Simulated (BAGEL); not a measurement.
# SiN2H6O (SMILES N[SiH](N)O) at HF/6-31G(d) (density fitting with qzvpp-jkfit, spherical functions)

What is the energy change on altering one bond length of SiN2H6O at HF/6-31G* (density fitting with qzvpp-jkfit, spherical functions)? 

Program for the calculation: BAGEL 1.2.2.

### 1 Starting point

The species is SiN2H6O (10 atoms), meant as a singlet with charge 0. As SMILES, `N[SiH](N)O`. The shape is that of a PBE0-D4/def2-TZVP optimisation. This is one conformer, not always the lowest.

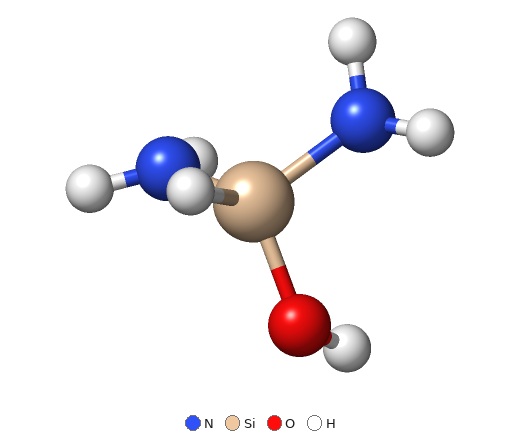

The structure, seen from a chosen angle (nitrogen blue, silicon light orange, oxygen red, hydrogen white).

### 2 A single-point energy at HF/6-31G(d) (density fitting with qzvpp-jkfit, spherical functions)

input.json

```json
{ "bagel": [

{
  "title": "molecule",
  "basis": "6-31gs.json",
  "df_basis": "qzvpp-jkfit",
  "angstrom": "true",
  "geometry": [
    { "atom": "N", "xyz": [      -0.775500,       1.215500,      -0.137800 ] },
    { "atom": "Si", "xyz": [       0.492300,       0.085700,       0.087100 ] },
    { "atom": "N", "xyz": [      -0.248600,      -1.249800,       0.847400 ] },
    { "atom": "O", "xyz": [       1.206700,      -0.118300,      -1.384200 ] },
    { "atom": "H", "xyz": [      -0.620700,       2.036300,      -0.700200 ] },
    { "atom": "H", "xyz": [      -1.413200,       1.405300,       0.618200 ] },
    { "atom": "H", "xyz": [       1.642700,       0.459500,       0.944000 ] },
    { "atom": "H", "xyz": [      -1.123500,      -1.625000,       0.519700 ] },
    { "atom": "H", "xyz": [       0.302300,      -1.942900,       1.325300 ] },
    { "atom": "H", "xyz": [       0.620800,      -0.317400,      -2.116600 ] }
  ]
},

{ "title": "hf" },

{ "title": "print", "file": "orbitals.molden", "orbitals": "true" }

]}
```

The basis set 6-31G* is read from a file made from the Basis Set Exchange's data (not shown).

Command:

```console
$ BAGEL_NUM_THREADS=1 BAGEL input.json > input.out
```

The program printed:

```text
* using 1 threads per process

  ===============================================================
  ===============================================================

  *** Geometry ***

  { "atom" : "N", "xyz" : [     -1.465483,      2.296962,     -0.260404 ] },
  { "atom" : "Si", "xyz" : [      0.930312,      0.161950,      0.164595 ] },
  { "atom" : "N", "xyz" : [     -0.469786,     -2.361780,      1.601354 ] },
  { "atom" : "O", "xyz" : [      2.280333,     -0.223555,     -2.615759 ] },
  { "atom" : "H", "xyz" : [     -1.172953,      3.848049,     -1.323186 ] },
  { "atom" : "H", "xyz" : [     -2.670561,      2.655632,      1.168229 ] },
  { "atom" : "H", "xyz" : [      3.104253,      0.868329,      1.783901 ] },
  { "atom" : "H", "xyz" : [     -2.123107,     -3.070805,      0.982091 ] },
  { "atom" : "H", "xyz" : [      0.571264,     -3.671549,      2.504454 ] },
  { "atom" : "H", "xyz" : [      1.173142,     -0.599799,     -3.999794 ] },

  Number of auxiliary basis functions:      467

  Since a DF basis is specified, we compute 2- and 3-index integrals:
    o Being stored without compression. Storage requirement is 0.019 GB

  Number of basis functions:       72
  Number of electrons      :       42

    * METHOD: MOLECULE                             0.58

  *** RHF ***

  === Nuclear Repulsion ===
   186.6158375774

      * DIIS with orbital gradients will be used.

  === RHF iteration (6-31gs.json) ===
      0       -475.92952395          0.02909559           0.07
      1       -476.16848112          0.01589526           0.08
      2       -476.26543096          0.00162208           0.08
      3       -476.26660002          0.00050435           0.08
      4       -476.26670193          0.00009319           0.10
      5       -476.26670632          0.00001484           0.10
      6       -476.26670654          0.00000390           0.09
      7       -476.26670656          0.00000100           0.10
      8       -476.26670656          0.00000025           0.09
      9       -476.26670656          0.00000011           0.08
     10       -476.26670656          0.00000004           0.08
     11       -476.26670656          0.00000001           0.11
     12       -476.26670656          0.00000000           0.11
    * SCF iteration converged.

    * Permanent dipole moment:
           (    0.831773,     0.131101,     0.061884) a.u.

    * METHOD: HF                                   1.48

    * METHOD: PRINT                                0.01

  ===============================================================
```

It took 2.6 s on 1 thread of Intel Xeon at 2.50GHz (Skylake/Cascade Lake), shared host; peak memory 0.098 GiB.

### 3 The distorted shape

hf.json

```json
{ "bagel" : [

{
  "title" : "molecule",
  "basis" : "6-31gs.json",
  "df_basis" : "qzvpp-jkfit",
  "angstrom" : true,
  "geometry" : [
    { "atom" : "N", "xyz" : [   -0.664382,    1.415795,   -0.251828 ] },
    { "atom" : "Si", "xyz" : [    0.603418,    0.285995,   -0.026928 ] },
    { "atom" : "N", "xyz" : [   -0.248600,   -1.249800,    0.847400 ] },
    { "atom" : "O", "xyz" : [    1.317818,    0.081995,   -1.498228 ] },
    { "atom" : "H", "xyz" : [   -0.509582,    2.236595,   -0.814228 ] },
    { "atom" : "H", "xyz" : [   -1.302082,    1.605595,    0.504172 ] },
    { "atom" : "H", "xyz" : [    1.753818,    0.659795,    0.829972 ] },
    { "atom" : "H", "xyz" : [   -1.123500,   -1.625000,    0.519700 ] },
    { "atom" : "H", "xyz" : [    0.302300,   -1.942900,    1.325300 ] },
    { "atom" : "H", "xyz" : [    0.731918,   -0.117105,   -2.230628 ] }
  ]
},
{
  "title" : "hf"
},
{
  "title" : "print",
  "file" : "orbitals.molden",
  "orbitals" : true
}

]}
```

The basis set 6-31G* is read from a file made from the Basis Set Exchange's data (not shown).

Command:

```console
$ BAGEL_NUM_THREADS=1 BAGEL hf.json > hf.out
```

The program printed:

```text
* using 1 threads per process

  ===============================================================
  ===============================================================

  *** Geometry ***

  { "atom" : "N", "xyz" : [     -1.255500,      2.675465,     -0.475886 ] },
  { "atom" : "Si", "xyz" : [      1.140295,      0.540452,     -0.050887 ] },
  { "atom" : "N", "xyz" : [     -0.469786,     -2.361780,      1.601354 ] },
  { "atom" : "O", "xyz" : [      2.490315,      0.154948,     -2.831241 ] },
  { "atom" : "H", "xyz" : [     -0.962970,      4.226552,     -1.538668 ] },
  { "atom" : "H", "xyz" : [     -2.460578,      3.034135,      0.952747 ] },
  { "atom" : "H", "xyz" : [      3.314236,      1.246832,      1.568420 ] },
  { "atom" : "H", "xyz" : [     -2.123107,     -3.070805,      0.982091 ] },
  { "atom" : "H", "xyz" : [      0.571264,     -3.671549,      2.504454 ] },
  { "atom" : "H", "xyz" : [      1.383125,     -0.221296,     -4.215276 ] },

  Number of auxiliary basis functions:      467

  Since a DF basis is specified, we compute 2- and 3-index integrals:
    o Being stored without compression. Storage requirement is 0.019 GB

  Number of basis functions:       72
  Number of electrons      :       42

    * METHOD: MOLECULE                             0.48

  *** RHF ***

  === Nuclear Repulsion ===
   179.9937735178

      * DIIS with orbital gradients will be used.

  === RHF iteration (6-31gs.json) ===
      0       -475.88683436          0.02983698           0.08
      1       -476.13105185          0.01684697           0.08
      2       -476.24053424          0.00160880           0.10
      3       -476.24180286          0.00044611           0.11
      4       -476.24188693          0.00010383           0.09
      5       -476.24189335          0.00002255           0.09
      6       -476.24189393          0.00000888           0.09
      7       -476.24189401          0.00000346           0.09
      8       -476.24189402          0.00000080           0.09
      9       -476.24189402          0.00000031           0.08
     10       -476.24189402          0.00000013           0.08
     11       -476.24189402          0.00000005           0.08
     12       -476.24189402          0.00000002           0.08
     13       -476.24189402          0.00000001           0.08
    * SCF iteration converged.

    * Permanent dipole moment:
           (    0.654684,    -0.223682,     0.248858) a.u.

    * METHOD: HF                                   1.51

    * METHOD: PRINT                                0.01

  ===============================================================
```

Run time: 2.6 s. Hardware: 1 thread of Intel Xeon at 2.50GHz (Skylake/Cascade Lake), shared host; peak memory 0.097 GiB.

### 4 What came out

Level: HF/6-31G* (density fitting with qzvpp-jkfit, spherical functions).

| quantity | value |
| --- | --- |
| first shape: total energy | -476.26671 Eh |
| first shape: dipole moment | 2.15 D |
| first shape: HOMO energy | -10.83 eV |
| first shape: LUMO energy | 5.46 eV |
| first shape: HOMO–LUMO gap | 16.30 eV |
| distorted shape: total energy | -476.24189 Eh |
| distorted shape: dipole moment | 1.87 D |
| distorted shape: HOMO energy | -10.14 eV |
| distorted shape: LUMO energy | 5.21 eV |
| distorted shape: HOMO–LUMO gap | 15.36 eV |
| energy change with the Si2–N3 bond stretched from 1.706 to 1.962 Å | 0.675 eV |

With the Si2–N3 bond stretched from 1.706 to 1.962 Å the energy rises by 0.68 eV (65.1 kJ/mol). The first shape isn't relaxed at this level, so the change isn't measured from a minimum.
